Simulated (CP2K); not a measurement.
# CH4BSe (SMILES C[B][SeH]): GFN2-xTB

Aim: the energy difference between two shapes of CH4BSe at GFN2-xTB, from 2 runs. 

The calculation is run with CP2K 2026.2.

## (1) The system as given

CH4BSe: 7 atoms, total charge 0, spin state doublet. SMILES: `C[B][SeH]`. The shape comes from GFN2-xTB, which is rough for such elements, and wasn't checked as a minimum. This is one conformer, not always the lowest.

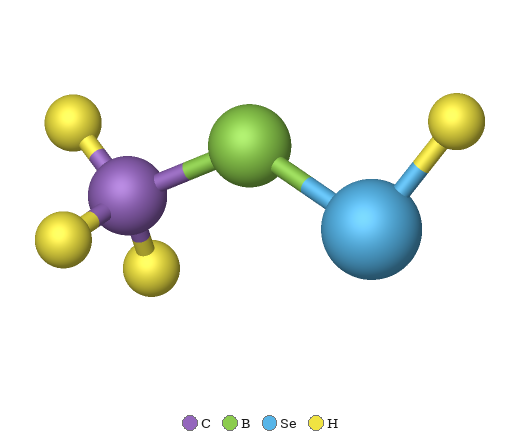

Viewed from a chosen angle; carbon purple, boron green, selenium blue, hydrogen yellow.

## (2) Energy and forces at GFN2-xTB

Contents of molecule.pdb:

```
HETATM    1 C    MOL A   1      -0.824   0.666  -0.085  1.00  0.00           C
HETATM    2 B    MOL A   1       0.605   0.042  -0.099  1.00  0.00           B
HETATM    3 Se   MOL A   1       1.191  -1.649   0.336  1.00  0.00          SE
HETATM    4 H    MOL A   1      -1.496   0.105  -0.737  1.00  0.00           H
HETATM    5 H    MOL A   1      -0.867   1.706  -0.407  1.00  0.00           H
HETATM    6 H    MOL A   1      -1.252   0.627   0.919  1.00  0.00           H
HETATM    7 H    MOL A   1       2.643  -1.497   0.073  1.00  0.00           H
END
```

Contents of job.inp:

```
&FORCE_EVAL
  METHOD QUICKSTEP
  &DFT
    MULTIPLICITY 2
    UNRESTRICTED_KOHN_SHAM T
    &QS
      METHOD XTB
      EPS_DEFAULT 1.0E-10
      &XTB
        GFN_TYPE TBLITE
        &TBLITE
          METHOD GFN2
        &END TBLITE
        CHECK_ATOMIC_CHARGES F
      &END XTB
    &END QS
    &POISSON
      PERIODIC NONE
      POISSON_SOLVER ANALYTIC
    &END POISSON
    &SCF
      SCF_GUESS ATOMIC
      EPS_SCF 1.0E-06
      MAX_SCF 150
      ADDED_MOS 2
      &DIAGONALIZATION
        ALGORITHM STANDARD
      &END DIAGONALIZATION
      &MIXING
        METHOD DIRECT_P_MIXING
        ALPHA 0.4
      &END MIXING
    &END SCF
    &PRINT
      &MOMENTS
        PERIODIC F
        REFERENCE COM
        MAX_MOMENT 1
      &END MOMENTS
      &MO ON
        ENERGIES T
        OCCUPATION_NUMBERS T
        NDIGITS 6
        &EACH
          QS_SCF 0
        &END EACH
        ADD_LAST NUMERIC
      &END MO
      &HIRSHFELD OFF
      &END HIRSHFELD
    &END PRINT
  &END DFT
  &SUBSYS
    &CELL
      ABC 12.1 11.4 9.7
      PERIODIC NONE
    &END CELL
    &TOPOLOGY
      COORD_FILE_NAME molecule.pdb
      COORD_FILE_FORMAT PDB
      CONN_FILE_FORMAT OFF
      &CENTER_COORDINATES
      &END CENTER_COORDINATES
    &END TOPOLOGY
  &END SUBSYS
  &PRINT
    &FORCES ON
    &END FORCES
  &END PRINT
&END FORCE_EVAL

&GLOBAL
  PROJECT_NAME job
  RUN_TYPE ENERGY_FORCE
  PRINT_LEVEL MEDIUM
&END GLOBAL
```

Started as:

```
OMP_NUM_THREADS=1 cp2k.psmp -i job.inp -o job.out
```

Standard output:

```text
CP2K| version string:                                       CP2K version 2026.2
[...]
 GLOBAL| Method name                                                        CP2K
[...]
 GLOBAL| Run type                                                   ENERGY_FORCE
[...]
                             - Atoms:                                          7
[...]
                             - Spherical basis functions:                     21
[...]
 Number of electrons:                                                          9
[...]
  *** SCF run converged in    14 steps ***
[...]
  Fermi energy:                                                -0.29470271352845
[...]
 TB_DIPOLE| Moment [Debye]          0.40960278       1.42806263      -0.50112736
 TB_DIPOLE| Derivative [a.u.]       0.00000000       0.00000000       0.00000000
[...]
 ENERGY| Total FORCE_EVAL ( QS ) energy [hartree]             -8.510014800393154
 FORCES| Atomic forces [hartree/bohr]
 FORCES|   Atom     x               y               z               |f|
 FORCES|      1 -1.27485306E-03  2.36329841E-05  4.36203177E-04   1.34762088E-03
 FORCES|      2  1.61774067E-03  2.86358804E-03 -1.19086757E-03   3.49791180E-03
 FORCES|      3  1.64409215E-03 -2.95536798E-03  6.58787775E-04   3.44546661E-03
 FORCES|      4 -3.25544297E-04 -9.67341968E-05  2.19143369E-04   4.04178687E-04
 FORCES|      5  1.81599612E-04  2.79461166E-05  3.80388638E-05   1.87633578E-04
 FORCES|      6 -2.04657564E-04 -1.10976162E-04 -3.70056993E-04   4.37198588E-04
 FORCES|      7 -1.63837751E-03  2.47911192E-04  2.08751377E-04   1.67012514E-03
 FORCES| Sum    -1.26851654E-16 -2.85687272E-17 -7.07441918E-18
 FORCES| Total atomic force                                       1.30221203E-16
[...]
```

Wall time 0.34 s (1 thread of Arm Neoverse V1, shared host).

## (3) The distorted shape, same level

Contents of molecule.pdb:

```
HETATM    1 C    MOL A   1      -0.813   0.683  -0.097  1.00  0.00           C
HETATM    2 B    MOL A   1       0.614   0.022  -0.107  1.00  0.00           B
HETATM    3 Se   MOL A   1       1.190  -1.650   0.328  1.00  0.00          SE
HETATM    4 H    MOL A   1      -1.509   0.102  -0.751  1.00  0.00           H
HETATM    5 H    MOL A   1      -0.861   1.719  -0.410  1.00  0.00           H
HETATM    6 H    MOL A   1      -1.270   0.632   0.901  1.00  0.00           H
HETATM    7 H    MOL A   1       2.651  -1.489   0.033  1.00  0.00           H
END
```

Contents of qs.inp:

```
&GLOBAL
   PROJECT qs
   RUN_TYPE ENERGY_FORCE
   PRINT_LEVEL MEDIUM
&END GLOBAL

&FORCE_EVAL
   METHOD Quickstep
   &DFT
      MULTIPLICITY 2
      UKS T
      # Quickstep
      &QS
         METHOD XTB
         EPS_DEFAULT 1.0E-10
         &XTB
            GFN_TYPE TBLITE
            &TBLITE
               METHOD GFN2
            &END TBLITE
            CHECK_ATOMIC_CHARGES F
         &END XTB
      &END QS
      # cluster boundary conditions
      &POISSON
         PERIODIC NONE
         POISSON_SOLVER ANALYTIC
      &END POISSON
      &SCF
         SCF_GUESS ATOMIC
         EPS_SCF 1.0E-06
         MAX_SCF 150
         ADDED_MOS 2
         &DIAGONALIZATION
            ALGORITHM STANDARD
         &END DIAGONALIZATION
         &MIXING
            METHOD DIRECT_P_MIXING
            ALPHA 0.4
         &END MIXING
      &END SCF
      # extra output
      &PRINT
         &MOMENTS
            PERIODIC F
            REFERENCE COM
            MAX_MOMENT 1
         &END MOMENTS
         &MO ON
            ENERGIES T
            OCCUPATION_NUMBERS T
            NDIGITS 6
            &EACH
               QS_SCF 0
            &END EACH
            ADD_LAST NUMERIC
         &END MO
         &HIRSHFELD OFF
         &END HIRSHFELD
      &END PRINT
   &END DFT
   # structure
   &SUBSYS
      &CELL
         ABC 12.2 11.4 9.7
         PERIODIC NONE
      &END CELL
      &TOPOLOGY
         COORD_FILE_NAME molecule.pdb
         COORD_FILE_FORMAT PDB
         CONN_FILE_FORMAT OFF
         &CENTER_COORDINATES
         &END CENTER_COORDINATES
      &END TOPOLOGY
   &END SUBSYS
   &PRINT
      &FORCES ON
      &END FORCES
   &END PRINT
&END FORCE_EVAL
```

Started as:

```
OMP_NUM_THREADS=1 cp2k.psmp -i qs.inp > qs.out 2>&1
```

Standard output:

```text
CP2K| version string:                                       CP2K version 2026.2
[...]
 GLOBAL| Method name                                                        CP2K
[...]
 GLOBAL| Run type                                                   ENERGY_FORCE
[...]
                             - Atoms:                                          7
[...]
                             - Spherical basis functions:                     21
[...]
 Number of electrons:                                                          9
[...]
  *** SCF run converged in    15 steps ***
[...]
  Fermi energy:                                                -0.29425176491241
[...]
 TB_DIPOLE| Moment [Debye]          0.42729219       1.36294899      -0.49754075
 TB_DIPOLE| Derivative [a.u.]       0.00000000       0.00000000       0.00000000
[...]
 ENERGY| Total FORCE_EVAL ( QS ) energy [hartree]             -8.509075541998140
 FORCES| Atomic forces [hartree/bohr]
 FORCES|   Atom     x               y               z               |f|
 FORCES|      1 -9.51626332E-03 -1.48049871E-02 -1.19183830E-03   1.76399373E-02
 FORCES|      2 -7.44462729E-03  1.24932979E-02 -2.72977040E-03   1.47971826E-02
 FORCES|      3  6.00391159E-03 -7.54807343E-03  1.36571426E-03   9.74092102E-03
 FORCES|      4  9.50569927E-03  8.20090460E-03  5.96791904E-03   1.39006911E-02
 FORCES|      5  1.15894057E-03  1.86724248E-03 -1.87613211E-03   2.88956908E-03
 FORCES|      6  3.48020261E-03  7.27278513E-04 -2.46091684E-03   4.32398612E-03
 FORCES|      7 -3.18786344E-03 -9.35662979E-04  9.25024344E-04   3.44871115E-03
 FORCES| Sum     2.12503626E-17  2.54787511E-17  5.29090660E-17
 FORCES| Total atomic force                                       6.24508922E-17
[...]
```

Run time: 0.28 s. Hardware: 1 thread of Arm Neoverse V1, shared host.

## (4) Outcome

At GFN2-xTB:

| quantity | value |
| --- | --- |
| first shape: total energy | -8.51001 Eh |
| first shape: dipole moment (from atomic charges alone) | 1.57 D |
| first shape: HOMO energy (highest over α and β) | -8.40 eV |
| first shape: LUMO energy (lowest over α and β) | -7.64 eV |
| first shape: largest force on an atom | 0.180 eV/Å |
| distorted shape: total energy | -8.50908 Eh |
| distorted shape: dipole moment (from atomic charges alone) | 1.51 D |
| distorted shape: HOMO energy (highest over α and β) | -8.38 eV |
| distorted shape: LUMO energy (lowest over α and β) | -7.63 eV |
| distorted shape: largest force on an atom | 0.907 eV/Å |
| energy change with the atoms displaced | 0.026 eV |

**Reading.** With the atoms displaced the energy rises by 0.03 eV (0.6 kcal/mol). The first shape isn't relaxed at this level, so the change isn't measured from a minimum.
